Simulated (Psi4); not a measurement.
**C$_{3}$H$_{2}$F$_{4}$: energy and gradient calculation (part 1 of 2)**

The run: energy and gradient calculation of C$_{3}$H$_{2}$F$_{4}$, SMILES FCC(F)=C(F)F. Method and program: r2SCAN/6-31G*, RKS (Psi4 1.11).

The geometry comes from this level: PBE0-D4/def2-TZVP.

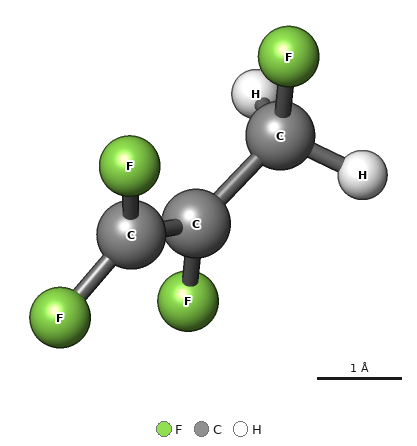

Figure 1. The input geometry (ball-and-stick view, seen at a tilt). Bond lengths as drawn: C–C 1.32 to 1.49 Å, C–F 1.31 to 1.37 Å and C–H 1.10 Å.

### The input (job.inp)
```
memory 1600 mb

molecule m {
  0 1
  F     -1.259700     1.424300     0.036600
  C     -1.185100     0.068700     0.194200
  C      0.206400    -0.437300     0.026300
  F      0.276600    -1.767700     0.179600
  C      1.321400     0.223400    -0.240700
  F      1.409000     1.516000    -0.415500
  F      2.488200    -0.362800    -0.361600
  H     -1.546900    -0.194400     1.195100
  H     -1.836000    -0.412600    -0.545100
  symmetry c1
}

set {
  basis       6-31G*
  reference   rks
  scf_type    df
  basis_guess true
}

e, wfn = gradient("r2scan", return_wfn=True)
```

Hardware: 1 thread of Intel Xeon (Granite Rapids), 128 GiB of memory available, shared host.

Launched with:
```bash
psi4 -i job.inp -o job.out -n 1
```

### What the program printed
```
Psi4 1.11 release

gradient() will perform analytic gradient computation.

  //>>>>>>>>>>>>>>>>>>>>>>>>>>>>>>>>>>>//
  //       Guess SCF, 3-21g Basis      //
  //<<<<<<<<<<<<<<<<<<<<<<<<<<<<<<<<<<<//

   => Loading Basis Set <=

    Name: 3-21G
    Role: ORBITAL
    Keyword: BASIS

         ---------------------------------------------------------
                           SCF Castup computation
         ---------------------------------------------------------
                                   SCF
                              RKS Reference
                        1 Threads,   1525 MiB Core
         ---------------------------------------------------------

  ==> Geometry <==

    Molecular point group: c1
    Full point group: C1

    Geometry (in Angstrom), charge = 0, multiplicity = 1:

       Center              X                  Y                   Z               Mass
    ------------   -----------------  -----------------  -----------------  -----------------
         F           -1.751469475739     1.310004400009     0.126448121276    18.998403162730
         C           -1.676869475739    -0.045595599991     0.284048121276    12.000000000000
         C           -0.285369475739    -0.551595599991     0.116148121276    12.000000000000
         F           -0.215169475739    -1.881995599991     0.269448121276    18.998403162730
         C            0.829630524261     0.109104400009    -0.150851878724    12.000000000000
         F            0.917230524261     1.401704400009    -0.325651878724    18.998403162730
         F            1.996430524261    -0.477095599991    -0.271751878724    18.998403162730
         H           -2.038669475739    -0.308695599991     1.284948121276     1.007825032230
         H           -2.327769475739    -0.526895599991    -0.455251878724     1.007825032230

  Running in c1 symmetry.

  Rotational constants: A =      0.11814  B =      0.07786  C =      0.04735 [cm^-1]
  Rotational constants: A =   3541.73709  B =   2334.18009  C =   1419.52189 [MHz]
  Nuclear repulsion =  319.177697737356198

  Charge       = 0
  Multiplicity = 1
  Electrons    = 56
  Nalpha       = 28
  Nbeta        = 28

  ==> Algorithm <==

  SCF Algorithm Type is DF.
  DIIS enabled.
  MOM disabled.
  Fractional occupation disabled.
  Guess Type is SAD.
  Energy threshold   = 1.00e-08
  Density threshold  = 1.00e-08
  Integral threshold = 1.00e-12

  ==> Primary Basis <==

  Basis Set: 3-21G
    Blend: 3-21G
    Number of shells: 39
    Number of basis functions: 67
    Number of Cartesian functions: 67
    Spherical Harmonics?: false
    Max angular momentum: 1

  ==> DFT Potential <==

   => LibXC <=

    Version 7.1.2

   => Composite Functional: R2SCAN <=

    r2SCAN Meta-GGA XC Functional  (0.1021/acs.jpclett.0c02405)

    Deriv               =              1
    GGA                 =           TRUE
    Meta                =           TRUE

    Exchange Hybrid     =          FALSE
    MP2 Hybrid          =          FALSE

   => Exchange Functionals <=

    1.0000   XC_MGGA_X_R2SCAN

   => Correlation Functionals <=

    1.0000   XC_MGGA_C_R2SCAN

   => LibXC Density Thresholds  <==

    XC_MGGA_C_R2SCAN:  1.00E-15
    XC_MGGA_X_R2SCAN:  1.00E-11

   => Molecular Quadrature <=

    Radial Scheme          =       TREUTLER
    Pruning Scheme         =           NONE
    Nuclear Scheme         =       TREUTLER

    Blocking Scheme        =         OCTREE
    BS radius alpha        =              1
    Pruning alpha          =              1
    Radial Points          =             75
    Spherical Points       =            302
    Total Points           =         191016
    Total Blocks           =           1463
    Max Points             =            256
    Max Functions          =             63
    Weights Tolerance      =       1.00E-15

   => Loading Basis Set <=

    Name: (3-21G AUX)
    Role: JKFIT
    Keyword: DF_BASIS_SCF

  ==> Integral Setup <==

  DFHelper Memory: AOs need 0.026 GiB; user supplied 0.485 GiB.
  SCF_SUBTYPE=INCORE selected. In-core MEM_DF algorithm will be used.
  Using in-core AOs.

  ==> MemDFJK: Density-Fitted J/K Matrices <==

    J tasked:                   Yes
    K tasked:                    No
    wK tasked:                   No
    Memory [MiB]:               496
    Algorithm:                 Core
    Schwarz Cutoff:           1E-12
    Mask sparsity (%):       7.3959
    Fitting Condition:        1E-10

   => Auxiliary Basis Set <=

  Basis Set: (3-21G AUX)
    Blend: DEF2-UNIVERSAL-JKFIT
    Number of shells: 187
    Number of basis functions: 679
    Number of Cartesian functions: 679
    Spherical Harmonics?: false
    Max angular momentum: 4

  Cached 100.0% of DFT collocation blocks in 0.633 [GiB].

  Minimum eigenvalue in the overlap matrix is 6.6869397333E-03.
  Reciprocal condition number of the overlap matrix is 1.6851662723E-03.
    Using symmetric orthogonalization.

  ==> Pre-Iterations <==

  SCF Guess: Superposition of Atomic Densities via on-the-fly atomic UHF (no occupation information).

   -------------------------
    Irrep   Nso     Nmo
   -------------------------
     A         67      67
   -------------------------
    Total      67      67
   -------------------------

  ==> Iterations <==

                           Total Energy        Delta E     RMS |[F,P]|

   @DF-RKS iter SAD:  -511.55912401137232   -5.11559e+02   0.00000e+00
   @DF-RKS iter   1:  -511.71366811534330   -1.54544e-01   6.05399e-03 DIIS/ADIIS
   @DF-RKS iter   2:  -511.65175766127686    6.19105e-02   7.26583e-03 DIIS/ADIIS
   @DF-RKS iter   3:  -511.76662766281549   -1.14870e-01   2.79563e-03 DIIS/ADIIS
   @DF-RKS iter   4:  -511.78483835293298   -1.82107e-02   5.40615e-04 DIIS/ADIIS
   @DF-RKS iter   5:  -511.78529025673794   -4.51904e-04   1.75243e-04 DIIS/ADIIS
   @DF-RKS iter   6:  -511.78533415256857   -4.38958e-05   4.14617e-05 DIIS
   @DF-RKS iter   7:  -511.78533693947804   -2.78691e-06   8.58097e-06 DIIS
   @DF-RKS iter   8:  -511.78533703335711   -9.38791e-08   4.57062e-06 DIIS
   @DF-RKS iter   9:  -511.78533706474417   -3.13871e-08   6.47638e-07 DIIS
   @DF-RKS iter  10:  -511.78533706557306   -8.28891e-10   1.26885e-07 DIIS
   @DF-RKS iter  11:  -511.78533706559733   -2.42721e-11   6.51840e-08 DIIS
   @DF-RKS iter  12:  -511.78533706560506   -7.73070e-12   4.32186e-09 DIIS
  Energy and wave function converged.

  ==> Post-Iterations <==

   Electrons on quadrature grid:
      Ntotal   =   56.0000089425 ; deviation = 8.942e-06

    Orbital Energies [Eh]
    ---------------------

    Doubly Occupied:

       1A    -24.433072     2A    -24.429917     3A    -24.405649
       4A    -24.371082     5A    -10.167487     6A    -10.092918
       7A    -10.090646     8A     -1.268424     9A     -1.207325
      10A     -1.198591    11A     -1.167223    12A     -0.785165
      13A     -0.699071    14A     -0.587059    15A     -0.543963
      16A     -0.526064    17A     -0.503899    18A     -0.478437
      19A     -0.470121    20A     -0.456424    21A     -0.406408
      22A     -0.404577    23A     -0.390437    24A     -0.375622
      25A     -0.365528    26A     -0.304522    27A     -0.302927
      28A     -0.215913

    Virtual:

      29A      0.004578    30A      0.029653    31A      0.118860
      32A      0.138125    33A      0.150634    34A      0.172039
      35A      0.218288    36A      0.397937    37A      0.477720
      38A      0.643642    39A      0.656559    40A      0.687645
      41A      0.716381    42A      0.761456    43A      0.769680
      44A      0.811889    45A      0.876841    46A      0.996602
      47A      1.017592    48A      1.024769    49A      1.243354
      50A      1.613210    51A      1.774353    52A      1.785508
      53A      1.847204    54A      1.927086    55A      1.928052
      56A      1.948428    57A      1.989568    58A      2.026083
      59A      2.044750    60A      2.046771    61A      2.053825
      62A      2.104817    63A      2.181326    64A      3.531427
      65A      3.601005    66A      3.764781    67A      4.094589

    Final Occupation by Irrep:
              A
    DOCC [    28 ]
    NA   [    28 ]
    NB   [    28 ]

  @DF-RKS Final Energy:  -511.78533706560506

   => Energetics <=

    Nuclear Repulsion Energy =            319.1776977373561976
    One-Electron Energy =               -1342.7527366958343009
    Two-Electron Energy =                 570.2833063663845223
    DFT Exchange-Correlation Energy =     -58.4936044735114749
    Empirical Dispersion Energy =           0.0000000000000000
    VV10 Nonlocal Energy =                  0.0000000000000000
    Total Energy =                       -511.7853370656050629

Computation Completed

  //>>>>>>>>>>>>>>>>>>>>>>>>>>>>>>>>>>>//
  //               R2SCAN              //
  //<<<<<<<<<<<<<<<<<<<<<<<<<<<<<<<<<<<//

   => Loading Basis Set <=

    Name: 6-31G*
    Role: ORBITAL
    Keyword: BASIS

         ---------------------------------------------------------
                                   SCF
                              RKS Reference
                        1 Threads,   1525 MiB Core
         ---------------------------------------------------------

  ==> Geometry <==

    Molecular point group: c1
    Full point group: C1

    Geometry (in Angstrom), charge = 0, multiplicity = 1:

       Center              X                  Y                   Z               Mass
    ------------   -----------------  -----------------  -----------------  -----------------
         F           -1.751469475739     1.310004400009     0.126448121276    18.998403162730
         C           -1.676869475739    -0.045595599991     0.284048121276    12.000000000000
         C           -0.285369475739    -0.551595599991     0.116148121276    12.000000000000
         F           -0.215169475739    -1.881995599991     0.269448121276    18.998403162730
         C            0.829630524261     0.109104400009    -0.150851878724    12.000000000000
         F            0.917230524261     1.401704400009    -0.325651878724    18.998403162730
         F            1.996430524261    -0.477095599991    -0.271751878724    18.998403162730
         H           -2.038669475739    -0.308695599991     1.284948121276     1.007825032230
         H           -2.327769475739    -0.526895599991    -0.455251878724     1.007825032230

  Running in c1 symmetry.

  Rotational constants: A =      0.11814  B =      0.07786  C =      0.04735 [cm^-1]
  Rotational constants: A =   3541.73709  B =   2334.18009  C =   1419.52189 [MHz]
  Nuclear repulsion =  319.177697737356198

  Charge       = 0
  Multiplicity = 1
  Electrons    = 56
  Nalpha       = 28
  Nbeta        = 28

  ==> Algorithm <==

  SCF Algorithm Type is DF.
  DIIS enabled.
  MOM disabled.
  Fractional occupation disabled.
  Guess Type is SAD.
  Energy threshold   = 1.00e-08
  Density threshold  = 1.00e-08
  Integral threshold = 1.00e-12

  ==> Primary Basis <==

  Basis Set: 6-31G*
    Blend: 6-31G*
    Number of shells: 46
    Number of basis functions: 109
    Number of Cartesian functions: 109
    Spherical Harmonics?: false
    Max angular momentum: 2

  ==> DFT Potential <==

   => LibXC <=

    Version 7.1.2

   => Composite Functional: R2SCAN <=

    r2SCAN Meta-GGA XC Functional  (0.1021/acs.jpclett.0c02405)

    Deriv               =              1
    GGA                 =           TRUE
    Meta                =           TRUE

    Exchange Hybrid     =          FALSE
    MP2 Hybrid          =          FALSE

   => Exchange Functionals <=

    1.0000   XC_MGGA_X_R2SCAN

   => Correlation Functionals <=

    1.0000   XC_MGGA_C_R2SCAN

   => LibXC Density Thresholds  <==
```

Cost: the Psi4 run behind this (9 atoms in its input) took 27 s of wall time on one thread of Intel Xeon 6975P-C (Granite Rapids). The machine was shared, so the time is rough.
